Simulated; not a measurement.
# WBrCl3: a trial structure relaxed, part 2 of 3

The task: take a trial cell of WBrCl3 to zero force and stress.

DFT PBE, scalar-relativistic, plane waves, PAW.

**3. Coarse relaxation**

input.yaml

```yaml
crystal:
  lattice:
    - [4.82539763, 0.0, 0.0]
    - [0.0, 4.82539763, 0.0]
    - [0.0, 0.0, 4.84735448]
  atoms:
    - { symbol: W, position: [0.5, 0.5, 0.48199999] }
    - { symbol: Br, position: [0.0, 0.0, 0.0] }
    - { symbol: Cl, position: [0.5, 0.5, 0.016] }
    - { symbol: Cl, position: [0.5, 0.0, 0.51499999] }
    - { symbol: Cl, position: [0.0, 0.5, 0.51499999] }
basis:
  ecutwfc: 420
kpoints:
  mp_grid: { grid: [4, 4, 4] }
hamiltonian:
  xc: pbe
scf:
  occupations: { method: gaussian, width: 0.1 }
  lower_state_search: "off"
output:
  forces: true
  stress: true
  eigenvalues: true
relax:
  adjacent_minimum: "off"
  f_tol: 0.04
  max_steps: 70
  cell: { stress_tol: 0.4 }
```

Command:

```sh
$ dft run input.yaml --threads 1 --pin off --max-ram 2560MiB --backend cpu --events-out ev --progress --plain --runs-dir out
```

Log:

```text
Warning: RAYON_NUM_THREADS=1 ignored (pool sized by the plan → 1); use --threads N
Engine: dft, aarch64-unknown-linux-gnu
Pseudopotentials: kind: paw
Pseudopotential: W, paw, valence charge 14, recommended cutoff 420 eV (normal), W.paw
Pseudopotential: Br, paw, valence charge 7, recommended cutoff 420 eV (normal), Br.paw
Pseudopotential: Cl, paw, valence charge 7, recommended cutoff 420 eV (normal), Cl.paw
Functional definition: PBE
  parameter kappa = 0.804
  parameter beta = 0.06672455060314922
  exchange = pbe_x(kappa = kappa, mu = beta*pi^2/3)
  correlation = pbe_c(beta = beta)
Crystal: 5 atoms, lattice volume = 112.868 Å³
Basis set: ecut = 420 eV, 2205 PW (Γ), exchange–correlation on 72×72×72 points (8 copies of the dense FFT grid, shifted against one another)
Bands: 26, of which v1, the nominal top of the filled ones, is band 21 counted from 1 (20 counted from 0)
Symmetry: 8 space group operations
Space group: P4mm (ITA 99), of the structure as read, at distance tolerance 4.8e-5 Å
k-points: 18 of 64 (time reversal used)
Non-local potential: W, projectors of the file, l = 0: 3, l = 1: 2, l = 2: 2, l = 3: 1
Non-local potential: Br, projectors of the file, l = 0: 2, l = 1: 2, l = 2: 2
Non-local potential: Cl, projectors of the file, l = 0: 2, l = 1: 2, l = 2: 2
PAW form: soft (Blöchl's): semilocal exchange-correlation on the pseudo side does not see the compensation charge
PAW one-centre angular grid: W, 590 points (default); XC on 64 Gauss nodes
PAW one-centre angular grid: Br, 110 points (default); XC on 64 Gauss nodes
PAW one-centre angular grid: Cl, 110 points (default); XC on 64 Gauss nodes
Initial density: superposition of atomic densities (neutral atoms: chi_scale 0, normalization atom), corrected by the library's trained network
Initial wavefunctions: pseudopotential atomic-orbital guess
Functional: x = pbe(κ = 0.804, μ = 0.2195149727645171), c = pbe(β = 0.06672455060314922)
SCF iter   1: F=—  HF=-16406.759869 eV  |F-HF|=—  |Δ(HF+E_count)|=         —  Δρ=4.74e-3  dr2=6.33e-2  ethr=1.77e-3  ⟨swp⟩=6.5  Hψ=2348  notcnv=0
preconditioner: auto → Kerker (q_TF=auto, 2.314 Å⁻¹)  [metal: Δε(μ)=0.101 eV  Ē_g=8.631 eV  σ=0.100 eV  W_gap=0.50  n_scr=26 (ndim 8)  ℏωp=20.4 eV  f_vac=0.009  D(μ)=2.83/eV (n_scr^D=18)]
SCF iter   2: F=—  HF=-16406.751558 eV  |F-HF|=—  |Δ(HF+E_count)|=   8.31e-3  Δρ=2.76e-3  dr2=2.04e-2  ethr=1.51e-4  ⟨swp⟩=1.9  Hψ=681  notcnv=0
SCF iter   3: F=—  HF=-16406.747714 eV  |F-HF|=—  |Δ(HF+E_count)|=   3.84e-3  Δρ=6.12e-4  dr2=4.78e-4  ethr=4.86e-5  ⟨swp⟩=2.1  Hψ=666  notcnv=0
SCF iter   4: F=—  HF=-16406.747715 eV  |F-HF|=—  |Δ(HF+E_count)|=   1.21e-6  Δρ=1.60e-4  dr2=3.96e-5  ethr=1.14e-6  ⟨swp⟩=2.3  Hψ=765  notcnv=0
SCF iter   5: F=—  HF=-16406.747753 eV  |F-HF|=—  |Δ(HF+E_count)|=   3.74e-5  Δρ=5.57e-5  dr2=4.44e-6  ethr=9.44e-8  ⟨swp⟩=2.3  Hψ=728  notcnv=0
SCF iter   6: F=—  HF=-16406.747755 eV  |F-HF|=—  |Δ(HF+E_count)|=   2.08e-6  Δρ=1.27e-5  dr2=3.11e-7  ethr=1.06e-8  ⟨swp⟩=2.0  Hψ=715  notcnv=0
SCF iter   7: F=-16406.747755 eV  HF=-16406.747755 eV  |F-HF|=1.08e-8  |Δ(HF+E_count)|=   1.13e-7  Δρ=4.07e-6  dr2=4.77e-8  ethr=2.38e-10  ⟨swp⟩=7.4  Hψ=2265  notcnv=0
SCF 1 converged in 7 iterations: F = -16406.747755 eV  dr2 = 4.77e-8
relax step   1: F+E_penalty+E_count = -16406.74775475 eV  Δ(F+E_penalty+E_count) = +0.000e0 eV  max|allowed force component| = 8.529e-1 eV/Å  Δτ_max = 0.0000 Å  P = -1.562 GPa  Ω = 112.868 Å³  (7 SCF iters, dr2 threshold 1.00e-7 eV, accepted)
Crystal: 5 atoms, lattice volume = 109.698 Å³
Basis set: ecut = 420 eV, 2113 PW (Γ), exchange–correlation on 72×72×72 points (8 copies of the dense FFT grid, shifted against one another)
Initial density: handed on by an earlier stage of this run
Initial wavefunctions: those handed on with the density
iter 1 solved again at ethr=5.49e-5 eV; its pass at ethr=3.10e-3 eV (dr2=2.31e-2 eV) is discarded
SCF iter   1: F=—  HF=-16406.804691 eV  |F-HF|=—  |Δ(HF+E_count)|=         —  Δρ=3.31e-3  dr2=2.71e-2  ethr=5.49e-5  ⟨swp⟩=1.7  Hψ=2539  notcnv=0
preconditioner: auto → Kerker (q_TF=auto, 2.325 Å⁻¹)  [metal: Δε(μ)=0.079 eV  Ē_g=8.794 eV  σ=0.100 eV  W_gap=0.37  n_scr=26 (ndim 8)  ℏωp=20.7 eV  f_vac=0.006  D(μ)=3.73/eV (n_scr^D=26)]
SCF iter   2: F=—  HF=-16406.801790 eV  |F-HF|=—  |Δ(HF+E_count)|=   2.90e-3  Δρ=1.80e-3  dr2=8.34e-3  ethr=5.49e-5  ⟨swp⟩=1.4  Hψ=485  notcnv=0
SCF iter   3: F=—  HF=-16406.800450 eV  |F-HF|=—  |Δ(HF+E_count)|=   1.34e-3  Δρ=2.89e-4  dr2=1.55e-4  ethr=1.99e-5  ⟨swp⟩=2.2  Hψ=615  notcnv=0
SCF iter   4: F=—  HF=-16406.800498 eV  |F-HF|=—  |Δ(HF+E_count)|=   4.74e-5  Δρ=9.35e-5  dr2=2.31e-5  ethr=3.68e-7  ⟨swp⟩=2.1  Hψ=698  notcnv=0
SCF iter   5: F=—  HF=-16406.800502 eV  |F-HF|=—  |Δ(HF+E_count)|=   4.67e-6  Δρ=3.42e-5  dr2=3.52e-6  ethr=5.51e-8  ⟨swp⟩=2.1  Hψ=664  notcnv=0
SCF iter   6: F=-16406.800503 eV  HF=-16406.800503 eV  |F-HF|=8.48e-8  |Δ(HF+E_count)|=   1.01e-6  Δρ=1.15e-5  dr2=3.51e-7  ethr=1.19e-9  ⟨swp⟩=4.9  Hψ=2327  notcnv=0
SCF 2 converged in 6 iterations: F = -16406.800503 eV  dr2 = 3.51e-7
relax step   2: F+E_penalty+E_count = -16406.80050332 eV  Δ(F+E_penalty+E_count) = -5.275e-2 eV  max|allowed force component| = 4.826e-1 eV/Å  Δτ_max = 0.0327 Å  P = -0.064 GPa  Ω = 109.698 Å³  energy of the carried Pulay correction = +2.715e-4 eV  (6 SCF iters, dr2 threshold 5.00e-7 eV, accepted)
Crystal: 5 atoms, lattice volume = 108.752 Å³
Basis set: ecut = 420 eV, 2105 PW (Γ), exchange–correlation on 72×72×72 points (8 copies of the dense FFT grid, shifted against one another)
iter 1 solved again at ethr=2.13e-5 eV; its pass at ethr=3.10e-3 eV (dr2=8.93e-3 eV) is discarded
SCF iter   1: F=—  HF=-16406.819259 eV  |F-HF|=—  |Δ(HF+E_count)|=         —  Δρ=2.64e-3  dr2=1.15e-2  ethr=2.13e-5  ⟨swp⟩=2.7  Hψ=2342  notcnv=0
eigensolver tolerance schedule calibrated: the retry pair's looser diagonalisation under-reported the residual by θ = 0.23 (0.10/decade); ethr = c·dr2/N_el runs at the constant in force after the calibration composes with the one it found (an armed cap, an earlier calibration), c = 9.2e-2
preconditioner: auto → Kerker (q_TF=auto, 2.328 Å⁻¹)  [metal: Δε(μ)=0.019 eV  Ē_g=8.866 eV  σ=0.100 eV  W_gap=0.11  n_scr=26 (ndim 8)  ℏωp=20.8 eV  f_vac=0.006  D(μ)=3.31/eV (n_scr^D=26)]
SCF iter   2: F=—  HF=-16406.816951 eV  |F-HF|=—  |Δ(HF+E_count)|=   2.31e-3  Δρ=1.42e-3  dr2=3.31e-3  ethr=2.13e-5  ⟨swp⟩=2.1  Hψ=595  notcnv=0
SCF iter   3: F=—  HF=-16406.815973 eV  |F-HF|=—  |Δ(HF+E_count)|=   9.78e-4  Δρ=1.92e-4  dr2=6.69e-5  ethr=7.26e-6  ⟨swp⟩=2.0  Hψ=658  notcnv=0
SCF iter   4: F=—  HF=-16406.815991 eV  |F-HF|=—  |Δ(HF+E_count)|=   1.82e-5  Δρ=5.27e-5  dr2=4.05e-6  ethr=1.47e-7  ⟨swp⟩=2.2  Hψ=770  notcnv=0
iter 5 did not close the SCF: its close was put off for the readings that it lacked (scf_convergence_deferred on its scf_iter line)
SCF iter   5: F=-16406.815992 eV  HF=-16406.815992 eV  |F-HF|=8.76e-8  |Δ(HF+E_count)|=   1.03e-6  Δρ=1.39e-5  dr2=3.18e-7  ethr=8.90e-9  ⟨swp⟩=2.1  Hψ=746  notcnv=0
SCF iter   6: F=-16406.815992 eV  HF=-16406.815992 eV  |F-HF|=1.99e-8  |Δ(HF+E_count)|=   1.47e-7  Δρ=4.61e-6  dr2=4.63e-8  ethr=6.98e-10  ⟨swp⟩=4.5  Hψ=2193  notcnv=0
SCF 3 converged in 6 iterations: F = -16406.815992 eV  dr2 = 4.63e-8
relax step   3: F+E_penalty+E_count = -16406.81599214 eV  Δ(F+E_penalty+E_count) = -1.549e-2 eV  max|allowed force component| = 2.258e-1 eV/Å  Δτ_max = 0.0285 Å  P = +0.243 GPa  Ω = 108.752 Å³  energy of the carried Pulay correction = +3.540e-4 eV  (6 SCF iters, dr2 threshold 5.00e-7 eV, accepted)
Crystal: 5 atoms, lattice volume = 109.390 Å³
iter 1 solved again at ethr=1.44e-4 eV; its pass at ethr=3.10e-3 eV (dr2=6.04e-2 eV) is discarded
SCF iter   1: F=—  HF=-16406.835840 eV  |F-HF|=—  |Δ(HF+E_count)|=         —  Δρ=7.32e-3  dr2=5.91e-2  ethr=1.44e-4  ⟨swp⟩=1.0  Hψ=2338  notcnv=0
preconditioner: auto → Kerker (q_TF=auto, 2.326 Å⁻¹)  [metal: Δε(μ)=0.048 eV  Ē_g=8.851 eV  σ=0.100 eV  W_gap=0.27  n_scr=26 (ndim 8)  ℏωp=20.7 eV  f_vac=0.006  D(μ)=3.48/eV (n_scr^D=26)]
SCF iter   2: F=—  HF=-16406.825977 eV  |F-HF|=—  |Δ(HF+E_count)|=   9.86e-3  Δρ=3.90e-3  dr2=1.78e-2  ethr=1.41e-4  ⟨swp⟩=1.8  Hψ=493  notcnv=0
SCF iter   3: F=—  HF=-16406.821973 eV  |F-HF|=—  |Δ(HF+E_count)|=   4.00e-3  Δρ=3.65e-4  dr2=2.03e-4  ethr=4.24e-5  ⟨swp⟩=2.1  Hψ=694  notcnv=0
SCF iter   4: F=—  HF=-16406.821989 eV  |F-HF|=—  |Δ(HF+E_count)|=   1.53e-5  Δρ=1.23e-4  dr2=5.56e-5  ethr=4.82e-7  ⟨swp⟩=2.7  Hψ=806  notcnv=0
SCF iter   5: F=—  HF=-16406.821984 eV  |F-HF|=—  |Δ(HF+E_count)|=   4.50e-6  Δρ=6.13e-5  dr2=4.90e-6  ethr=1.32e-7  ⟨swp⟩=2.1  Hψ=704  notcnv=0
SCF iter   6: F=-16406.821984 eV  HF=-16406.821984 eV  |F-HF|=1.62e-8  |Δ(HF+E_count)|=   1.38e-8  Δρ=1.60e-5  dr2=3.96e-7  ethr=1.19e-9  ⟨swp⟩=7.6  Hψ=2272  notcnv=0
SCF 4 converged in 6 iterations: F = -16406.821984 eV  dr2 = 3.96e-7
relax step   4: F+E_penalty+E_count = -16406.82198427 eV  Δ(F+E_penalty+E_count) = -5.992e-3 eV  max|allowed force component| = 1.064e-2 eV/Å  Δτ_max = 0.0792 Å  P = -0.342 GPa  Ω = 109.390 Å³  energy of the carried Pulay correction = +2.983e-4 eV  (6 SCF iters, dr2 threshold 5.00e-7 eV, accepted)
Crystal: 5 atoms, lattice volume = 108.830 Å³
Basis set: ecut = 420 eV, 2103 PW (Γ), exchange–correlation on 72×72×72 points (8 copies of the dense FFT grid, shifted against one another)
iter 1 solved again at ethr=1.87e-6 eV; its pass at ethr=3.10e-3 eV (dr2=7.85e-4 eV) is discarded
SCF iter   1: F=—  HF=-16406.825419 eV  |F-HF|=—  |Δ(HF+E_count)|=         —  Δρ=7.73e-4  dr2=9.20e-4  ethr=1.87e-6  ⟨swp⟩=2.9  Hψ=2610  notcnv=0
preconditioner: auto → Kerker (q_TF=auto, 2.328 Å⁻¹)  [metal: Δε(μ)=0.024 eV  Ē_g=8.868 eV  σ=0.100 eV  W_gap=0.13  n_scr=26 (ndim 8)  ℏωp=20.8 eV  f_vac=0.006  D(μ)=3.85/eV (n_scr^D=26)]
SCF iter   2: F=—  HF=-16406.825295 eV  |F-HF|=—  |Δ(HF+E_count)|=   1.25e-4  Δρ=4.26e-4  dr2=2.96e-4  ethr=1.87e-6  ⟨swp⟩=1.0  Hψ=468  notcnv=0
SCF iter   3: F=—  HF=-16406.825279 eV  |F-HF|=—  |Δ(HF+E_count)|=   1.52e-5  Δρ=7.03e-5  dr2=8.81e-6  ethr=7.04e-7  ⟨swp⟩=2.3  Hψ=660  notcnv=0
SCF iter   4: F=—  HF=-16406.825282 eV  |F-HF|=—  |Δ(HF+E_count)|=   2.15e-6  Δρ=2.21e-5  dr2=1.78e-6  ethr=2.10e-8  ⟨swp⟩=2.4  Hψ=723  notcnv=0
iter 5 did not close the SCF: its close was put off for the readings that it lacked (scf_convergence_deferred on its scf_iter line)
SCF iter   5: F=-16406.825282 eV  HF=-16406.825282 eV  |F-HF|=3.54e-9  |Δ(HF+E_count)|=   3.35e-7  Δρ=8.33e-6  dr2=1.72e-7  ethr=4.25e-9  ⟨swp⟩=2.1  Hψ=650  notcnv=0
SCF iter   6: F=-16406.825282 eV  HF=-16406.825282 eV  |F-HF|=4.54e-9  |Δ(HF+E_count)|=   4.97e-8  Δρ=2.08e-6  dr2=8.31e-9  ethr=4.10e-10  ⟨swp⟩=3.1  Hψ=1781  notcnv=0
SCF 5 converged in 6 iterations: F = -16406.825282 eV  dr2 = 8.31e-9
relax step   5: F+E_penalty+E_count = -16406.82528199 eV  Δ(F+E_penalty+E_count) = -3.298e-3 eV  max|allowed force component| = 1.866e-3 eV/Å  Δτ_max = 0.0041 Å  P = +0.025 GPa  Ω = 108.830 Å³  energy of the carried Pulay correction = +3.472e-4 eV  (6 SCF iters, dr2 threshold 5.00e-7 eV, accepted)
Basis set: ecut = 420 eV, 2103 PW (Γ), exchange–correlation on 64×64×64 points (8 copies of the dense FFT grid, shifted against one another)
Initial wavefunctions: pseudopotential atomic-orbital guess (no wavefunctions were taken with the density)
iter 1 solved again at ethr=2.62e-7 eV; its pass at ethr=3.10e-3 eV (dr2=1.10e-4 eV) is discarded
SCF iter   1: F=—  HF=-16406.824644 eV  |F-HF|=—  |Δ(HF+E_count)|=         —  Δρ=4.02e-5  dr2=2.75e-7  ethr=2.62e-7  ⟨swp⟩=3.9  Hψ=3649  notcnv=0
preconditioner: auto → Kerker (q_TF=auto, 2.328 Å⁻¹)  [metal: Δε(μ)=0.029 eV  Ē_g=8.873 eV  σ=0.100 eV  W_gap=0.16  n_scr=26 (ndim 8)  ℏωp=20.8 eV  f_vac=0.007  D(μ)=3.76/eV (n_scr^D=26)]
SCF iter   2: F=—  HF=-16406.824929 eV  |F-HF|=—  |Δ(HF+E_count)|=   2.85e-4  Δρ=2.14e-5  dr2=7.36e-8  ethr=6.54e-10  ⟨swp⟩=3.1  Hψ=966  notcnv=0
SCF iter   3: F=—  HF=-16406.824929 eV  |F-HF|=—  |Δ(HF+E_count)|=   7.15e-8  Δρ=3.41e-6  dr2=6.25e-9  ethr=1.75e-10  ⟨swp⟩=2.0  Hψ=788  notcnv=0
iter 4 did not close the SCF: its close was put off for the readings that it lacked (scf_convergence_deferred on its scf_iter line)
SCF iter   4: F=-16406.824929 eV  HF=-16406.824929 eV  |F-HF|=4.33e-10  |Δ(HF+E_count)|=   2.39e-9  Δρ=9.81e-7  dr2=1.77e-9  ethr=1.49e-11  ⟨swp⟩=2.2  Hψ=767  notcnv=0
iter 5 did not close the SCF: its close was put off for the readings that it lacked (scf_convergence_deferred on its scf_iter line)
SCF iter   5: F=-16406.824929 eV  HF=-16406.824929 eV  |F-HF|=3.64e-12  |Δ(HF+E_count)|=  4.95e-10  Δρ=2.01e-7  dr2=1.25e-10  ethr=4.22e-12  ⟨swp⟩=1.9  Hψ=559  notcnv=0
SCF iter   6: F=-16406.824929 eV  HF=-16406.824929 eV  |F-HF|=1.09e-11  |Δ(HF+E_count)|=  3.27e-11  Δρ=1.04e-7  dr2=4.02e-11  ethr=1.00e-12  ⟨swp⟩=2.8  Hψ=1333  notcnv=0
SCF 6 converged in 6 iterations: F = -16406.824929 eV  dr2 = 4.02e-11
relax step   6: F+E_penalty+E_count = -16406.82492924 eV  Δ(F+E_penalty+E_count) = +3.527e-4 eV  max|allowed force component| = 1.866e-3 eV/Å  Δτ_max = 0.0000 Å  P = +0.026 GPa  Ω = 108.830 Å³  stress off target by 4.74e-2 GPa  SCF on the basis re-selected at this cell (its energy is not comparable with the rows above)  (6 SCF iters)
basis re-selected at this cell: Δ(F+E_penalty+E_count) = +3.527e-4 eV, ΔP = +0.001 GPa vs the last step (what re-selecting the basis moved, of the pressure what is left beyond the Pulay correction that the steps carried, after the strain that the cell walked since its last selection, with what the two solves' SCF thresholds leave and, on support functions, any second-order correction that the steps lacked; it is no measure of the basis error at this ecutwfc). The dense FFT grid was sized anew with the basis: this SCF ran on 32×32×32 points, the steps before it on 36×36×36, so part of this shift can come from that change (see relax.cell in the input reference). This SCF's stress stands 4.74e-2 GPa from its target on what of the cell is left free (relax.cell.stress_tol is 4.00e-1 GPa) and its largest allowed force component is 1.87e-3 eV/Å (relax.f_tol is 4.00e-2 eV/Å): within both
SCF converged after 6 iterations
Free energy (F): -16406.824929 eV
Harris-Foulkes:  -16406.824929 eV  (|F-HF|=1.09e-11)
Internal energy: -16406.806126 eV  (E = F + TS)
E sigma→0 (E₀):  -16406.815528 eV
Entropy (-TS):   -0.018803 eV (-3.761 meV/atom)
Fermi energy:    7.016948 eV
--- Per-component energies (eV) ---
  E_band       = -312.340940
  E_kinetic    = 1065.008517
  E_local      = -2251.096879  (includes V_loc(G=0)·N_el)
  E_nonlocal   = 157.586950
  E_hartree    = 773.741868
  E_xc         = -848.531548
  E_vxc        = -703.087520  (∫ρ·V_xc dr)
  E_paw        = -12787.640916  (= ΣΔE_a)
  E_vpaw       = -128.235982  (= ΣTr[D̂ρ^β])
  E_aug_tail   = 0.000210  (compensation charges beyond the density's cutoff)
  E_ewald      = -2515.874328
  E_smearing   = -0.018803  (= −TS)
  E_closure    = 0.000000  (closes the sum)
  Σ components = -16406.824929   (vs F -16406.824929, Δ=0.00e0)
--- Forces (eV/Å), atoms counted from 1 ---
  atom   1  W     -0.00000000     0.00000000     0.00002253
  atom   2  Br     0.00000000    -0.00000000     0.00092135
  atom   3  Cl     0.00000000    -0.00000000     0.00186574
  atom   4  Cl    -0.00000000    -0.00000000    -0.00140611
  atom   5  Cl     0.00000000     0.00000000    -0.00140611
  max |Σ_I F_I| component: 2.60e-6 eV/Å
--- Stress (GPa, compression-positive) ---
        0.047437       0.000000       0.000000
        0.000000       0.047437       0.000000
        0.000000       0.000000      -0.018191
  P = ⅓ Tr σ = 0.0256 GPa (0.256 kbar)
--- Band table (eV; the first three rows and the last of 18) ---
  k-point 0: bands = ["-68.3283", "-32.5636", "-32.5636", "-32.5628", "-10.2308", "-9.3053", "-9.3021", "-5.6609", "1.0821", "1.0821", "1.0826", "3.4496", "3.4496", "3.4498", "3.5257", "3.5275", "3.5275", "5.4392", "5.4412", "5.4412", "7.0079", "7.0090", "7.0090", "7.1493", "7.1500", "9.6490"]
  k-point 1: bands = ["-68.3283", "-32.5661", "-32.5635", "-32.5635", "-10.0743", "-9.3006", "-9.2541", "-5.7034", "0.2536", "1.2102", "1.2102", "2.7509", "2.7509", "2.9587", "3.4154", "3.5418", "3.5418", "5.4576", "6.4506", "6.4563", "6.4563", "6.8536", "6.8536", "7.1546", "8.1198", "11.3617"]
  k-point 2: bands = ["-68.3282", "-32.5693", "-32.5635", "-32.5635", "-9.9134", "-9.2959", "-9.1963", "-5.7392", "-0.5926", "1.4387", "1.4387", "2.1517", "2.1517", "2.9461", "3.3103", "3.6057", "3.6057", "5.4762", "5.9547", "6.5540", "6.5540", "7.1590", "7.4737", "7.4737", "8.3643", "14.9295"]
  k-point 17: bands = ["-68.3281", "-32.5699", "-32.5699", "-32.5690", "-9.1385", "-9.1385", "-9.1347", "-5.7320", "-1.5521", "-0.1393", "-0.1344", "0.8388", "0.8421", "0.8421", "4.4288", "4.4294", "4.4294", "6.6210", "6.6215", "6.6215", "8.5886", "8.5886", "8.5896", "12.7174", "12.7393", "12.7393"]
--- Relaxed structure (5 steps of the walk, 5 accepted, 1 SCFs on fresh bases) ---
  F+E_penalty+E_count = -16406.82492924 eV   max|allowed force component| = 1.866e-3 eV/Å   (the final SCF, on the basis selected at the relaxed cell)
  cell:  # Å, volume = 108.8297 Å³
    - [4.773700622813573, 0.0, 2.3076211308690694e-32]
    - [0.0, 4.773700622813573, 0.0]
    - [2.318121424298219e-32, 0.0, 4.775702321324238]
  atoms:
    - { symbol: W, position: [0.5, 0.5, 0.5046338176973186] }
    - { symbol: Br, position: [4.989044665494323e-35, 0.0, 0.005661713699840515] }
    - { symbol: Cl, position: [0.5, 0.5, 0.005120505104404794] }
    - { symbol: Cl, position: [0.5, 0.0, 0.5062919667492181] }
    - { symbol: Cl, position: [-2.195179652817504e-34, 0.5, 0.5062919667492181] }
```

Run time: 33 s. Hardware: 1 thread of Arm Neoverse V2, shared host; peak memory 0.35 GiB.

Relaxation path:

| step | E - E(step 1) (eV/cell) | largest force component (eV/Å) | pressure (GPa) | volume (Å³) |
| --- | --- | --- | --- | --- |
| 1 | 0.0000 | 0.8529 | -1.56 | 112.87 |
| 2 | -0.0527 | 0.4826 | -0.06 | 109.70 |
| 3 | -0.0682 | 0.2258 | 0.24 | 108.75 |
| 4 | -0.0742 | 0.0106 | -0.34 | 109.39 |
| 5 | -0.0775 | 0.0019 | 0.02 | 108.83 |
| 6 | -0.0772 | 0.0019 | 0.03 | 108.83 |

Step 1 is the start. Step 6 repeats the geometry before it on a plane-wave basis chosen anew for that cell, so its energy need not be comparable with the rows above.

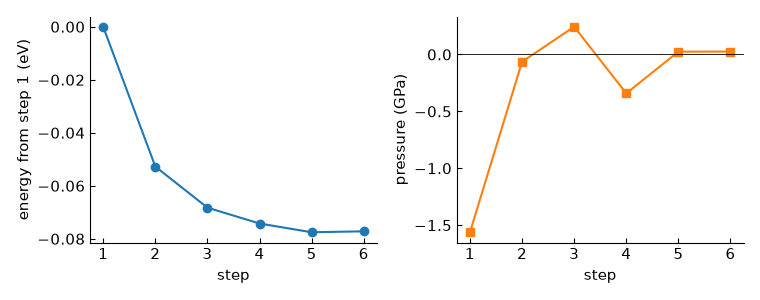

Energy and pressure along the relaxation.

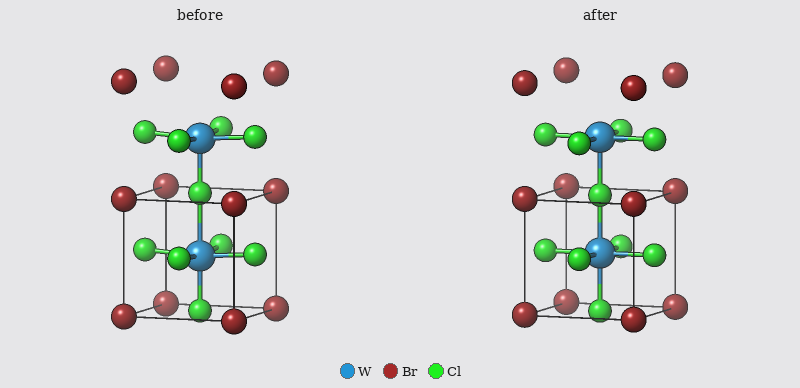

The structure before (left) and after (right) the relaxation, drawn at the same scale. The change is too small to see at this scale.

|  | before | after | change |
| --- | --- | --- | --- |
| a (Å) | 4.825 | 4.774 | -1.1 % |
| b (Å) | 4.825 | 4.774 | -1.1 % |
| c (Å) | 4.847 | 4.776 | -1.5 % |
| volume (Å³/atom) | 22.57 | 21.77 | -3.6 % |
| shortest distance (Å) | 2.259 | 2.386 | +5.6 % |
| space group (0.01 Å) | P4mm | P4mm | same |

The run keeps the 8 symmetry operations of the start, so it could not have lowered the symmetry.

(Continued in part 3 of 3.)
